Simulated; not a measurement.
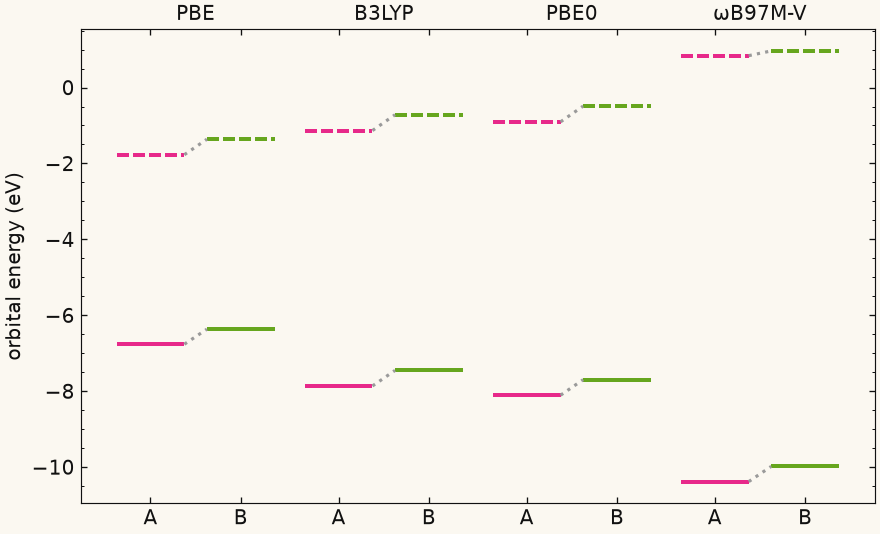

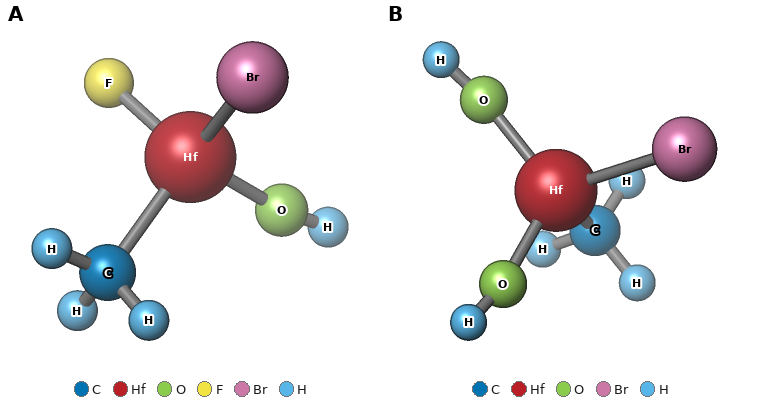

One change: A, CH₄BrFHfO (SMILES [CH3][Hf@@]([OH])([F])[Br]), becomes B, CH₅BrHfO₂ (SMILES [CH3][Hf]([OH])([OH])[Br]). F on Hf is replaced by OH. HOMO (solid) and LUMO (dashed) computed in def2-TZVPP at PBE0-D4/def2-TZVP geometries, both minima by their frequencies, gas phase. Empty levels above zero depend strongly on the basis.

What does the change do to HOMO and LUMO?

Answer. PBE: the HOMO rises by 0.40 eV, the LUMO rises by 0.41 eV, and the separation goes from 4.99 to 5.00 eV. B3LYP: the HOMO rises by 0.41 eV, the LUMO rises by 0.42 eV, and the separation goes from 6.73 to 6.74 eV. PBE0: the HOMO rises by 0.41 eV, the LUMO rises by 0.41 eV, and the separation goes from 7.20 to 7.21 eV. ωB97M-V: the HOMO rises by 0.40 eV, the LUMO rises by 0.13 eV, and the separation goes from 11.22 to 10.95 eV.

Do the functionals agree on the effect?

Answer. They agree on the direction for both levels; the HOMO shift lies between 0.40 and 0.41 eV and the LUMO shift between 0.13 and 0.42 eV, while the separations themselves differ by up to 6.2 eV between functionals.

Note: core potentials past krypton; spin-orbit coupling is left out, and with Hf it can shift these values.
